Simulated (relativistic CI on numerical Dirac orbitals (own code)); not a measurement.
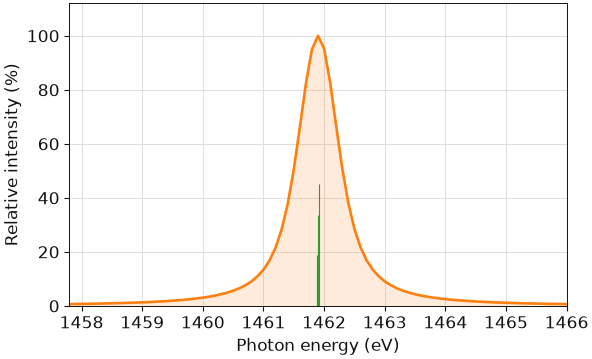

Computed core-level spectrum (absorption) of an ion of charge +2 in a field of C2v symmetry with B20 = 230, B22 = 190, B40 = 140, B42 = −160, B44 = −250, B60 = −390, B62 = 90, B64 = −180, B66 = 30 cm⁻¹ (Wybourne parameters). Sticks are the strongest transitions, on a scale of their own. Multiplet model: relativistic Dirac–Coulomb–Breit theory, one configuration a step, Slater integrals scaled by 0.7, 300 K, Voigt broadening (Lorentzian 0.6 eV, Gaussian 0.4 eV full widths), computed with a radial Dirac CI code.

Question: Which element and which edge or line is it?

Answer: M₄,₅ X-ray absorption of Tm III (Tm²⁺), initial configuration [Xe] 4f¹³. The main maxima lie at 1461.9 eV (100), heights in % of the largest; the centroid is at 1461.9 eV. The ground state has S = 0.50.

Limits of the model: free-ion energies, so absolute edge positions are off by a few eV from solids.
